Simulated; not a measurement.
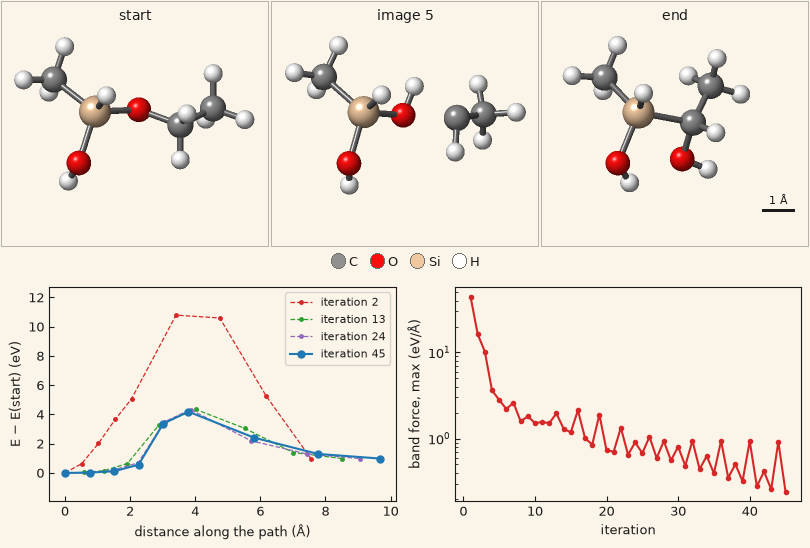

A nudged-elastic-band calculation for C3H10O2Si. Images are numbered from 0 (start) to 8 (end). The plot follows the band through its iterations. Style: ball-and-stick. Shown at a tilt.

The calculation used RKS PBE-D4/6-31G. Settings: 7 movable images; climbing image from the first iteration; force threshold 0.03 eV/Å; iteration limit 45; optimiser L-BFGS; starting path through a guess of the saddle point.

> Judge this run.

The result isn't final. The band hadn't converged when the run stopped after 45 iterations. The largest component of the band force went from 45 to 0.24 eV/Å. The barrier read from it is provisional, though the highest image hardly moved in the last two iterations. The first iteration put the highest image at 22.65 eV. The highest point, image 5, lies 4.19 eV above the start and 3.21 eV above the end; the end is at +0.98 eV relative to the start.

The PBE-D4/6-31G path search behind this (16 atoms in its input) lasted 14 min of wall time on one thread of Intel Xeon 6975P-C (Granite Rapids), with a peak memory of 0.16 GiB. The host was shared, so the time is rough. The program was a development build.
